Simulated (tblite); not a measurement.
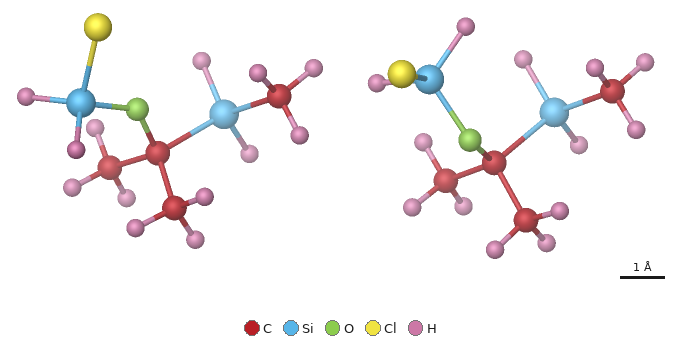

Two geometries of C₄H₁₃ClOSi₂, drawn at one scale. One is the start of a relaxation, the other its converged end. The picture is a ball-and-stick view, seen at a tilt.

The calculation used tblite 0.8.0, GFN2-xTB geometry optimisation, gas phase. 

### Which one is relaxed?

The left one is the relaxed one. The energy falls by 9.47 kcal/mol in 260 geometry steps. The largest moves after the best rigid fit, 2.78 Å, are those of H atoms. Largest moves by element: H 2.78 Å, Cl 1.52 Å, O 0.92 Å, Si 0.63 Å, C 0.40 Å. Some distances before and after: C–Si 2.006 → 1.929 Å, O–Si 1.668 → 1.605 Å, C–Si 1.837 → 1.893 Å, C–C 1.564 → 1.523 Å. Among the angles between lasting bonds that change: Si–C–O 116.2° → 101.7°, C–O–Si 124.3° → 134.6°, C–C–O 102.9° → 109.2°. Groups turn about C–O by about 110°. Cost: 7.9 s on 1 thread of AMD EPYC 7R43 64-Core Processor, with other jobs on the host.
